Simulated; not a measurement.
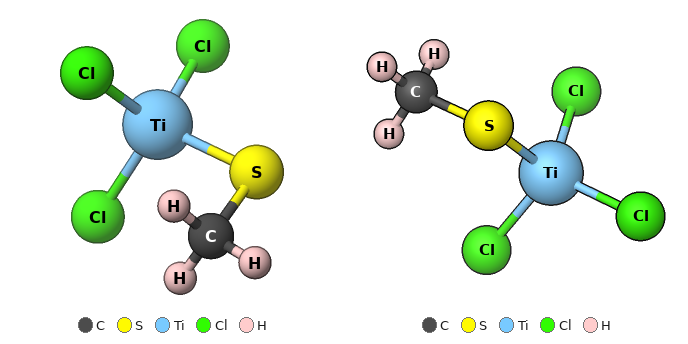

Two views of one molecule.

Charge 0, singlet. Computed geometry: PBE0-D4/def2-TZVP optimisation.

What is the molecular formula?

Answer. CH3Cl3STi, 9 atoms: 1 carbon, 3 hydrogen, 3 chlorine, 1 sulfur and 1 titanium.

What is the point group of this geometry?

Answer. Cs.

Count the bonded pairs by element.

Answer. 3 Cl–Ti, 3 C–H, 1 C–S, 1 S–Ti.

Write the SMILES.

Answer. C[S][Ti]([Cl])([Cl])[Cl]

More results for the same structure follow; atom numbers are the same in all pictures, views and colours differ.

Electronic properties

Level of theory: RKS PBE-D4/def2-TZVPP.

Computed properties:

- dipole moment: 2.15 D
- HOMO energy (Kohn–Sham orbital): −6.67 eV
- LUMO energy (Kohn–Sham orbital): −4.31 eV
- HOMO–LUMO gap: 2.36 eV
- dispersion correction: −35.7 kJ/mol

Vibrations

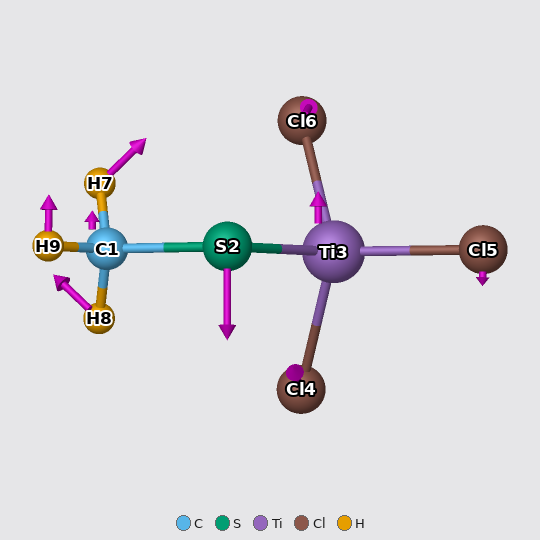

The arrows show one normal mode. Harmonic vibrations computed with RKS PBE0-D4/def2-TZVP at a stationary point of the same level.

What kind of motion is it?

Answer. Mostly Cl–Ti–S bending.

At what wavenumber does it lie?

Answer. 136 cm⁻¹; it is mode 7 of 21 counted from the lowest.

Charges

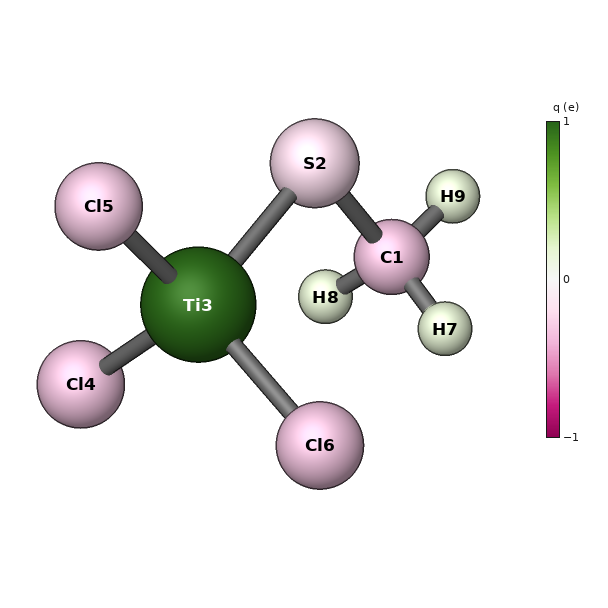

Atoms are coloured by their Mulliken charges. Properties computed with RKS PBE0-D4/def2-TZVP.

Which atom carries the highest charge (most positive or least negative)?

Answer. Ti3 (0.96 e).

And the lowest?

Answer. C1, Cl4, Cl6 (−0.32 e).

Give the Mulliken charges atom by atom.

```json
{"atom": "C1", "value (e)": "−0.32"}
{"atom": "S2", "value (e)": "−0.20"}
{"atom": "Ti3", "value (e)": "0.96"}
{"atom": "Cl4", "value (e)": "−0.32"}
{"atom": "Cl5", "value (e)": "−0.29"}
{"atom": "Cl6", "value (e)": "−0.32"}
{"atom": "H7", "value (e)": "0.16"}
{"atom": "H8", "value (e)": "0.16"}
{"atom": "H9", "value (e)": "0.16"}
```

Mulliken values depend strongly on the basis set and can even reverse the polarity of a bond.

Wall-clock times with 9 atoms in the input: PBE-D4/def2-TZVPP single point, 3.3 s; PBE0-D4/def2-TZVP relaxation, 28 s; PBE0-D4/def2-TZVP vibrational analysis, 2.2 min. They ran on 8 threads of Arm Neoverse V2. Launch command: `dft run in.yaml --threads 8 --pin off --events-out ev --progress --plain --max-ram 18278MiB`. The times give a sense of scale, and aren't a controlled comparison. The hosts were shared, so the times are rough. The program was a development build.
